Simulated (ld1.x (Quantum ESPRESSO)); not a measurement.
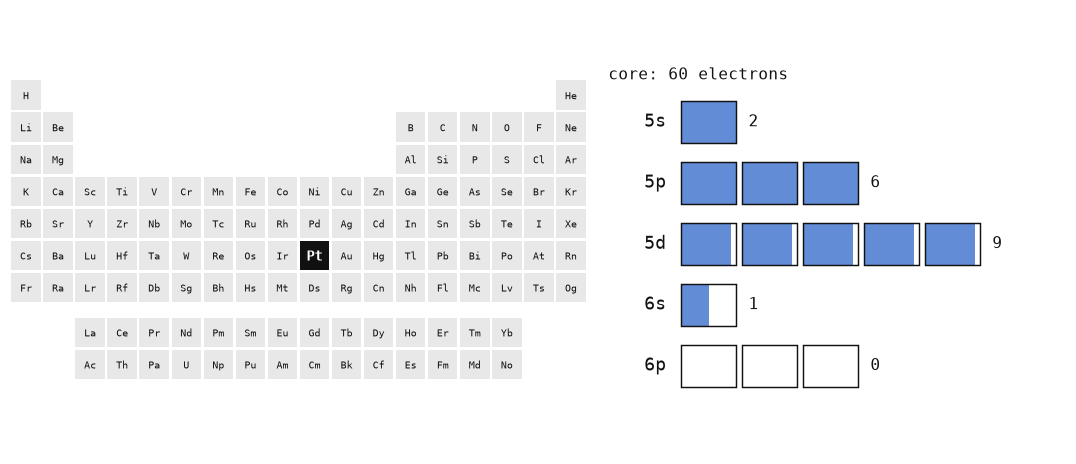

Left, the place of platinum in the periodic table; right, the valence shells of the reference configuration: a box for each of the 2l + 1 orbitals, shaded by the share of the shell that is filled, with the electron count at the right.

# Pseudopotential generation for Pt (part 1 of 2)

System: platinum (Pt, Z = 78), core [Kr] 4d10 4f14, reference valence 5s2 5p6 5d9 6s1 6p0, valence charge 18.
Method: TM potential, LDA (PZ), scalar-relativistic, made with ld1.x (Quantum ESPRESSO) 7.5.

**The program's output**
```
     Program LD1 v.7.5
     --------------------------- All-electron run ----------------------------

     Pt
     scalar relativistic calculation

     atomic number is 78.00
     dft =PZ   lsd =0 sic =0 latt =0  beta=0.20 tr2=1.0E-14
     Exchange-correlation= PZ
                           (   1   1   0   0   0   0   0)
     mesh =1277 r(mesh) =  98.81913 a.u. xmin = -7.00 dx = 0.01250
     1 Ry =  13.60569312 eV, c = 137.03599908

     n l     nl                  e(Ry)          e(Ha)          e(eV)
     1 0     1S 1( 2.00)     -5760.5051     -2880.2525    -78375.6646
     2 0     2S 1( 2.00)     -1012.0616      -506.0308    -13769.7999
     2 1     2P 1( 6.00)      -877.3582      -438.6791    -11937.0658
     3 0     3S 1( 2.00)      -237.7007      -118.8504     -3234.0832
     3 1     3P 1( 6.00)      -198.4834       -99.2417     -2700.5041
     4 0     4S 1( 2.00)       -51.0307       -25.5154      -694.3087
     4 1     4P 1( 6.00)       -38.1667       -19.0834      -519.2850
     3 2     3D 1(10.00)      -155.9073       -77.9536     -2121.2264
     5 0     5S 1( 2.00)        -7.5119        -3.7559      -102.2043
     5 1     5P 1( 6.00)        -4.1370        -2.0685       -56.2869
     4 2     4D 1(10.00)       -22.5487       -11.2743      -306.7904
     4 3     4F 1(14.00)        -5.1827        -2.5913       -70.5139
     5 2     5D 1( 9.00)        -0.4687        -0.2344        -6.3772
     6 0     6S 1( 1.00)        -0.4387        -0.2194        -5.9695
     6 1     6P 1( 0.00)        -0.0707        -0.0353        -0.9616

     final scf error:  4.1E-15 reached in  42 iterations

     Etot =  -36806.486437 Ry,  -18403.243218 Ha, -500777.759396 eV

     Ekin =   41049.553257 Ry,   20524.776628 Ha,  558507.624445 eV
     Encl =  -91491.701235 Ry,  -45745.850617 Ha,-1244808.010304 eV
     Eh   =   14323.522911 Ry,    7161.761455 Ha,  194881.457167 eV
     Exc  =    -687.861369 Ry,    -343.930685 Ha,   -9358.830704 eV

     normalization and overlap integrals

     s(1S/1S) =  1.000000  <r> =   0.0172  <r2> =    0.0004  r(max) =   0.0106
     s(2S/2S) =  1.000000  <r> =   0.0724  <r2> =    0.0062  r(max) =   0.0612
     s(2P/2P) =  1.000000  <r> =   0.0652  <r2> =    0.0052  r(max) =   0.0507
     s(3S/3S) =  1.000000  <r> =   0.1872  <r2> =    0.0401  r(max) =   0.1726
     s(3P/3P) =  1.000000  <r> =   0.1883  <r2> =    0.0411  r(max) =   0.1726
     s(4S/4S) =  1.000000  <r> =   0.4153  <r2> =    0.1947  r(max) =   0.3890
     s(4P/4P) =  1.000000  <r> =   0.4422  <r2> =    0.2223  r(max) =   0.4089
     s(3D/3D) =  1.000000  <r> =   0.1705  <r2> =    0.0340  r(max) =   0.1396
     s(5S/5S) =  1.000000  <r> =   0.9512  <r2> =    1.0161  r(max) =   0.8657
     s(5P/5P) =  1.000000  <r> =   1.1036  <r2> =    1.3802  r(max) =   0.9810
     s(4D/4D) =  1.000000  <r> =   0.4685  <r2> =    0.2538  r(max) =   0.4193
     s(4F/4F) =  1.000000  <r> =   0.5162  <r2> =    0.3247  r(max) =   0.3842
     s(5D/5D) =  1.000000  <r> =   1.7009  <r2> =    3.5241  r(max) =   1.2596
     s(6S/6S) =  1.000000  <r> =   2.9039  <r2> =    9.7028  r(max) =   2.3828
     s(6P/6P) =  1.000000  <r> =   4.7711  <r2> =   27.4188  r(max) =   3.5548

     ------------------------ End of All-electron run ------------------------

     --------------------- Generating NC pseudopotential ---------------------

      Generating local pot.: lloc=2, matching radius rcloc =   1.8000

      Wfc   5S  rcut= 1.308  Using Troullier-Martins method

      Wfc   5P  rcut= 1.903  Using Troullier-Martins method

     ------------------- End of pseudopotential generation -------------------

     --------------------------- All-electron run ----------------------------

     Pt
     scalar relativistic calculation

     atomic number is 78.00
     dft =PZ   lsd =0 sic =0 latt =0  beta=0.20 tr2=1.0E-14
     Exchange-correlation= PZ
                           (   1   1   0   0   0   0   0)
     mesh =1277 r(mesh) =  98.81913 a.u. xmin = -7.00 dx = 0.01250
     1 Ry =  13.60569312 eV, c = 137.03599908

     n l     nl                  e(Ry)          e(Ha)          e(eV)
     1 0     1S 1( 2.00)     -5760.5051     -2880.2525    -78375.6646
     2 0     2S 1( 2.00)     -1012.0616      -506.0308    -13769.7999
     2 1     2P 1( 6.00)      -877.3582      -438.6791    -11937.0658
     3 0     3S 1( 2.00)      -237.7007      -118.8504     -3234.0832
     3 1     3P 1( 6.00)      -198.4834       -99.2417     -2700.5041
     4 0     4S 1( 2.00)       -51.0307       -25.5154      -694.3087
     4 1     4P 1( 6.00)       -38.1667       -19.0834      -519.2850
     3 2     3D 1(10.00)      -155.9073       -77.9536     -2121.2264
     5 0     5S 1( 2.00)        -7.5119        -3.7559      -102.2043
     5 1     5P 1( 6.00)        -4.1370        -2.0685       -56.2869
     4 2     4D 1(10.00)       -22.5487       -11.2743      -306.7904
     4 3     4F 1(14.00)        -5.1827        -2.5913       -70.5139
     5 2     5D 1( 9.00)        -0.4687        -0.2344        -6.3772
     6 0     6S 1( 1.00)        -0.4387        -0.2194        -5.9695
     6 1     6P 1( 0.00)        -0.0707        -0.0353        -0.9616

     final scf error:  4.1E-15 reached in  42 iterations

     Etot =  -36806.486437 Ry,  -18403.243218 Ha, -500777.759396 eV

     Ekin =   41049.553257 Ry,   20524.776628 Ha,  558507.624445 eV
     Encl =  -91491.701235 Ry,  -45745.850617 Ha,-1244808.010304 eV
     Eh   =   14323.522911 Ry,    7161.761455 Ha,  194881.457167 eV
     Exc  =    -687.861369 Ry,    -343.930685 Ha,   -9358.830704 eV

     normalization and overlap integrals

     s(1S/1S) =  1.000000  <r> =   0.0172  <r2> =    0.0004  r(max) =   0.0106
     s(2S/2S) =  1.000000  <r> =   0.0724  <r2> =    0.0062  r(max) =   0.0612
     s(2P/2P) =  1.000000  <r> =   0.0652  <r2> =    0.0052  r(max) =   0.0507
     s(3S/3S) =  1.000000  <r> =   0.1872  <r2> =    0.0401  r(max) =   0.1726
     s(3P/3P) =  1.000000  <r> =   0.1883  <r2> =    0.0411  r(max) =   0.1726
     s(4S/4S) =  1.000000  <r> =   0.4153  <r2> =    0.1947  r(max) =   0.3890
     s(4P/4P) =  1.000000  <r> =   0.4422  <r2> =    0.2223  r(max) =   0.4089
     s(3D/3D) =  1.000000  <r> =   0.1705  <r2> =    0.0340  r(max) =   0.1396
     s(5S/5S) =  1.000000  <r> =   0.9512  <r2> =    1.0161  r(max) =   0.8657
     s(5P/5P) =  1.000000  <r> =   1.1036  <r2> =    1.3802  r(max) =   0.9810
     s(4D/4D) =  1.000000  <r> =   0.4685  <r2> =    0.2538  r(max) =   0.4193
     s(4F/4F) =  1.000000  <r> =   0.5162  <r2> =    0.3247  r(max) =   0.3842
     s(5D/5D) =  1.000000  <r> =   1.7009  <r2> =    3.5241  r(max) =   1.2596
     s(6S/6S) =  1.000000  <r> =   2.9039  <r2> =    9.7028  r(max) =   2.3828
     s(6P/6P) =  1.000000  <r> =   4.7711  <r2> =   27.4188  r(max) =   3.5548

     ------------------------ End of All-electron run ------------------------

     Computing logarithmic derivative in   2.03819
     Computing logarithmic derivative in   2.03819
     Computing the partial wave expansion
     R is outside the sphere for l=    0 j= 0.00
     R is outside the sphere for l=    1 j= 0.00
       no projector for channel:   2

     ---------------------- Testing the pseudopotential ----------------------

     Pt
     scalar relativistic calculation

     atomic number is 78.00   valence charge is 18.00
     dft =PZ   lsd =0 sic =0 latt =0  beta=0.20 tr2=1.0E-14
     mesh =1277 r(mesh) =  98.81913 xmin = -7.00 dx = 0.01250

     n l     nl             e AE (Ry)        e PS (Ry)    De AE-PS (Ry)
     1 0     5S   1( 2.00)       -7.51187       -7.51189        0.00001
     2 1     5P   1( 6.00)       -4.13701       -4.13701       -0.00000
     3 2     5D   1( 9.00)       -0.46871       -0.46872        0.00000
     2 0     6S   1( 1.00)       -0.43875       -0.39656       -0.04218  !
     3 1     6P   1( 0.00)       -0.07068       -0.06867       -0.00200

     eps = 6.3E-15  iter = 14

     Etot =  -36806.486437 Ry,  -18403.243218 Ha, -500777.759396 eV
     Etotps =  -240.487445 Ry,    -120.243723 Ha,   -3271.998382 eV

     Ekin =      75.196475 Ry,      37.598238 Ha,    1023.100168 eV
     Encl =    -497.750377 Ry,    -248.875189 Ha,   -6772.238888 eV
     Ehrt =     203.080191 Ry,     101.540095 Ha,    2763.046756 eV
     Ecxc =     -22.576194 Ry,     -11.288097 Ha,    -307.164774 eV
     Epseu=       1.562460 Ry,       0.781230 Ha,      21.258355 eV

     ---------------------- End of pseudopotential test ----------------------
```

**Output of the test run (extracts)**
```
     ---------------------- Testing the pseudopotential ----------------------

     Pt
     scalar relativistic calculation

     atomic number is 78.00   valence charge is 18.00
     dft =PZ   lsd =0 sic =0 latt =0  beta=0.20 tr2=1.0E-14
     mesh =1277 r(mesh) =  98.81913 xmin = -7.00 dx = 0.01250

     n l     nl             e AE (Ry)        e PS (Ry)    De AE-PS (Ry)
     1 0     5S   1( 2.00)       -7.51187       -7.51189        0.00001
     2 1     5P   1( 6.00)       -4.13701       -4.13701       -0.00000
     3 2     5D   1( 9.00)       -0.46871       -0.46872        0.00000
     2 0     6S   1( 1.00)       -0.43875       -0.39657       -0.04218  !
     3 1     6P   1( 0.00)       -0.07068       -0.06867       -0.00200

     eps = 3.7E-15  iter = 14

     Etot =  -36806.486437 Ry,  -18403.243218 Ha, -500777.759391 eV
     Etotps =  -240.487446 Ry,    -120.243723 Ha,   -3271.998393 eV

     Ekin =      75.196475 Ry,      37.598237 Ha,    1023.100157 eV
     Encl =    -497.750378 Ry,    -248.875189 Ha,   -6772.238889 eV
     Ehrt =     203.080191 Ry,     101.540095 Ha,    2763.046757 eV
     Ecxc =     -22.576194 Ry,     -11.288097 Ha,    -307.164774 eV
     Epseu=       1.562460 Ry,       0.781230 Ha,      21.258355 eV

     ---------------------- End of pseudopotential test ----------------------

     ---------------------- Testing the pseudopotential ----------------------

     Pt
     scalar relativistic calculation

     atomic number is 78.00   valence charge is 18.00
     dft =PZ   lsd =0 sic =0 latt =0  beta=0.20 tr2=1.0E-14
     mesh =1277 r(mesh) =  98.81913 xmin = -7.00 dx = 0.01250

     n l     nl             e AE (Ry)        e PS (Ry)    De AE-PS (Ry)
     1 0     5S   1( 2.00)       -8.12161       -8.09978       -0.02183  !
     2 1     5P   1( 6.00)       -4.74982       -4.72843       -0.02139  !
     3 2     5D   1( 9.00)       -1.07265       -1.05465       -0.01799  !
     2 0     6S   1( 0.00)       -0.97457       -0.91097       -0.06360  !
     3 1     6P   1( 0.00)       -0.50257       -0.48999       -0.01257  !

     eps = 3.7E-15  iter = 14

     Etot =  -36805.784909 Ry,  -18402.892454 Ha, -500768.214620 eV
     Etotps =  -239.838335 Ry,    -119.919167 Ha,   -3263.166783 eV
     dEtot_ae =       0.701528 Ry
     dEtot_ps =       0.649111 Ry,   Delta E=       0.052416 Ry

     Ekin =      75.406786 Ry,      37.703393 Ha,    1025.961596 eV
     Encl =    -487.290030 Ry,    -243.645015 Ha,   -6629.918608 eV
     Ehrt =     192.714760 Ry,      96.357380 Ha,    2622.017879 eV
     Ecxc =     -22.190896 Ry,     -11.095448 Ha,    -301.922515 eV
     Epseu=       1.521045 Ry,       0.760522 Ha,      20.694865 eV

     ---------------------- End of pseudopotential test ----------------------

     ---------------------- Testing the pseudopotential ----------------------

     Pt
     scalar relativistic calculation

     atomic number is 78.00   valence charge is 18.00
     dft =PZ   lsd =0 sic =0 latt =0  beta=0.20 tr2=1.0E-14
     mesh =1277 r(mesh) =  98.81913 xmin = -7.00 dx = 0.01250

     n l     nl             e AE (Ry)        e PS (Ry)    De AE-PS (Ry)
     1 0     5S   1( 2.00)       -9.05517       -9.02854       -0.02663  !
     2 1     5P   1( 6.00)       -5.67088       -5.64535       -0.02553  !
     3 2     5D   1( 8.00)       -1.92369       -1.90180       -0.02189  !
     2 0     6S   1( 0.00)       -1.65652       -1.57257       -0.08395  !
     3 1     6P   1( 0.00)       -1.06976       -1.05195       -0.01781  !

     eps = 3.7E-15  iter = 14

     Etot =  -36804.295898 Ry,  -18402.147949 Ha, -500747.955591 eV
     Etotps =  -238.369125 Ry,    -119.184563 Ha,   -3243.177166 eV
     dEtot_ae =       2.190539 Ry
     dEtot_ps =       2.118321 Ry,   Delta E=       0.072218 Ry

     Ekin =      73.912708 Ry,      36.956354 Ha,    1005.633619 eV
     Encl =    -470.393510 Ry,    -235.196755 Ha,   -6400.029745 eV
     Ehrt =     177.898214 Ry,      88.949107 Ha,    2420.428509 eV
     Ecxc =     -21.330934 Ry,     -10.665467 Ha,    -290.222139 eV
     Epseu=       1.544397 Ry,       0.772198 Ha,      21.012589 eV

     ---------------------- End of pseudopotential test ----------------------

     ---------------------- Testing the pseudopotential ----------------------

     Pt
     scalar relativistic calculation

     atomic number is 78.00   valence charge is 18.00
     dft =PZ   lsd =0 sic =0 latt =0  beta=0.20 tr2=1.0E-14
     mesh =1277 r(mesh) =  98.81913 xmin = -7.00 dx = 0.01250

     n l     nl             e AE (Ry)        e PS (Ry)    De AE-PS (Ry)
     1 0     5S   1( 2.00)      -10.10229      -10.07182       -0.03047  !
     2 1     5P   1( 6.00)       -6.69909       -6.67070       -0.02839  !
     3 2     5D   1( 7.00)       -2.87088       -2.84570       -0.02517  !
     2 0     6S   1( 0.00)       -2.40866       -2.30143       -0.10723  !
     3 1     6P   1( 0.00)       -1.71590       -1.69276       -0.02314  !

     eps = 4.5E-15  iter = 16

     Etot =  -36801.906334 Ry,  -18400.953167 Ha, -500715.443922 eV
     Etotps =  -236.002625 Ry,    -118.001313 Ha,   -3210.979295 eV
     dEtot_ae =       4.580102 Ry
     dEtot_ps =       4.484821 Ry,   Delta E=       0.095282 Ry

     Ekin =      71.773048 Ry,      35.886524 Ha,     976.522066 eV
     Encl =    -451.304368 Ry,    -225.652184 Ha,   -6140.308738 eV
     Ehrt =     162.276712 Ry,      81.138356 Ha,    2207.887148 eV
     Ecxc =     -20.329646 Ry,     -10.164823 Ha,    -276.598929 eV
     Epseu=       1.581629 Ry,       0.790814 Ha,      21.519157 eV

     ---------------------- End of pseudopotential test ----------------------

     ---------------------- Testing the pseudopotential ----------------------

     Pt
     scalar relativistic calculation

     atomic number is 78.00   valence charge is 18.00
     dft =PZ   lsd =0 sic =0 latt =0  beta=0.20 tr2=1.0E-14
     mesh =1277 r(mesh) =  98.81913 xmin = -7.00 dx = 0.01250

     n l     nl             e AE (Ry)        e PS (Ry)    De AE-PS (Ry)
     1 0     5S   1( 2.00)       -8.34479       -8.34353       -0.00125
     2 1     5P   1( 6.00)       -4.96016       -4.95895       -0.00120
     3 2     5D   1( 8.00)       -1.23185       -1.22996       -0.00190
     2 0     6S   1( 1.00)       -1.05342       -0.99334       -0.06009  !
     3 1     6P   1( 0.00)       -0.55295       -0.54731       -0.00565  !

     eps = 5.6E-15  iter = 14

     Etot =  -36805.647305 Ry,  -18402.823652 Ha, -500766.342423 eV
     Etotps =  -239.649406 Ry,    -119.824703 Ha,   -3260.596272 eV
     dEtot_ae =       0.839132 Ry
     dEtot_ps =       0.838040 Ry,   Delta E=       0.001091 Ry

     Ekin =      73.998527 Ry,      36.999264 Ha,    1006.801256 eV
     Encl =    -482.625264 Ry,    -241.312632 Ha,   -6566.451230 eV
     Ehrt =     189.192131 Ry,      94.596065 Ha,    2574.090072 eV
     Ecxc =     -21.807996 Ry,     -10.903998 Ha,    -296.712900 eV
     Epseu=       1.593196 Ry,       0.796598 Ha,      21.676531 eV

     ---------------------- End of pseudopotential test ----------------------

     ---------------------- Testing the pseudopotential ----------------------

     Pt
     scalar relativistic calculation

     atomic number is 78.00   valence charge is 18.00
     dft =PZ   lsd =0 sic =0 latt =0  beta=0.20 tr2=1.0E-14
     mesh =1277 r(mesh) =  98.81913 xmin = -7.00 dx = 0.01250

     n l     nl             e AE (Ry)        e PS (Ry)    De AE-PS (Ry)
     1 0     5S   1( 2.00)       -7.33719       -7.32136       -0.01583  !
     2 1     5P   1( 6.00)       -3.97141       -3.95565       -0.01576  !
     3 2     5D   1(10.00)       -0.34723       -0.33407       -0.01316  !
     2 0     6S   1( 0.00)       -0.38354       -0.33804       -0.04550  !
     3 1     6P   1( 0.00)       -0.04734       -0.04049       -0.00685  !

     eps = 6.0E-16  iter = 12

     Etot =  -36806.482475 Ry,  -18403.241237 Ha, -500777.705488 eV
     Etotps =  -240.520207 Ry,    -120.260103 Ha,   -3272.444121 eV
     dEtot_ae =       0.003962 Ry
     dEtot_ps =      -0.032760 Ry,   Delta E=       0.036722 Ry

     Ekin =      76.248831 Ry,      38.124415 Ha,    1037.418194 eV
     Encl =    -501.363424 Ry,    -250.681712 Ha,   -6821.396896 eV
     Ehrt =     205.948177 Ry,     102.974089 Ha,    2802.067698 eV
     Ecxc =     -22.864538 Ry,     -11.432269 Ha,    -311.087884 eV
     Epseu=       1.510748 Ry,       0.755374 Ha,      20.554768 eV

     ---------------------- End of pseudopotential test ----------------------

     ---------------------- Testing the pseudopotential ----------------------

     Pt
     scalar relativistic calculation

     atomic number is 78.00   valence charge is 18.00
     dft =PZ   lsd =0 sic =0 latt =0  beta=0.20 tr2=1.0E-14
     mesh =1277 r(mesh) =  98.81913 xmin = -7.00 dx = 0.01250

     n l     nl             e AE (Ry)        e PS (Ry)    De AE-PS (Ry)
     1 0     5S   1( 2.00)       -7.85598       -7.85706        0.00109
     2 1     5P   1( 6.00)       -4.47030       -4.47180        0.00150
     3 2     5D   1( 8.00)       -0.74462       -0.74582        0.00120
     2 0     6S   1( 1.00)       -0.60030       -0.54831       -0.05200  !
     3 1     6P   1( 1.00)       -0.16860       -0.16440       -0.00420

     eps = 5.4E-15  iter = 15

     Etot =  -36806.001663 Ry,  -18403.000832 Ha, -500771.163715 eV
     Etotps =  -239.998910 Ry,    -119.999455 Ha,   -3265.351517 eV
     dEtot_ae =       0.484773 Ry
     dEtot_ps =       0.488536 Ry,   Delta E=      -0.003763 Ry

     Ekin =      74.150035 Ry,      37.075018 Ha,    1008.862628 eV
     Encl =    -491.348925 Ry,    -245.674463 Ha,   -6685.142691 eV
     Ehrt =     197.679669 Ry,      98.839835 Ha,    2689.568914 eV
     Ecxc =     -22.103561 Ry,     -11.051781 Ha,    -300.734271 eV
     Epseu=       1.623872 Ry,       0.811936 Ha,      22.093904 eV

     ---------------------- End of pseudopotential test ----------------------

     ---------------------- Testing the pseudopotential ----------------------

     Pt
     scalar relativistic calculation

     atomic number is 78.00   valence charge is 18.00
     dft =PZ   lsd =0 sic =0 latt =0  beta=0.20 tr2=1.0E-14
     mesh =1277 r(mesh) =  98.81913 xmin = -7.00 dx = 0.01250

     n l     nl             e AE (Ry)        e PS (Ry)    De AE-PS (Ry)
     1 0     5S   1( 2.00)       -7.65954       -7.64320       -0.01634  !
     2 1     5P   1( 6.00)       -4.28601       -4.27032       -0.01569  !
     3 2     5D   1( 9.00)       -0.61030       -0.59793       -0.01237  !
     2 0     6S   1( 0.00)       -0.54601       -0.49305       -0.05295  !
     3 1     6P   1( 1.00)       -0.14894       -0.14159       -0.00735  !

     eps = 5.0E-15  iter = 15

     Etot =  -36806.105341 Ry,  -18403.052670 Ha, -500772.574317 eV
     Etotps =  -240.148940 Ry,    -120.074470 Ha,   -3267.392779 eV
     dEtot_ae =       0.381096 Ry
     dEtot_ps =       0.338506 Ry,   Delta E=       0.042589 Ry

     Ekin =      75.463988 Ry,      37.731994 Ha,    1026.739866 eV
     Encl =    -495.458696 Ry,    -247.729348 Ha,   -6741.058968 eV
     Ehrt =     200.728089 Ry,     100.364045 Ha,    2731.044782 eV
     Ecxc =     -22.433270 Ry,     -11.216635 Ha,    -305.220187 eV
     Epseu=       1.550948 Ry,       0.775474 Ha,      21.101729 eV

     ---------------------- End of pseudopotential test ----------------------
```

(Continued in part 2.) Outcome of the run: generated; the pseudo-atom misses its reference levels by up to 0.57 eV (6s, which has no pseudo-wave of its own).

The calculation behind this took 3.5 s of wall time on one thread (processor not recorded).
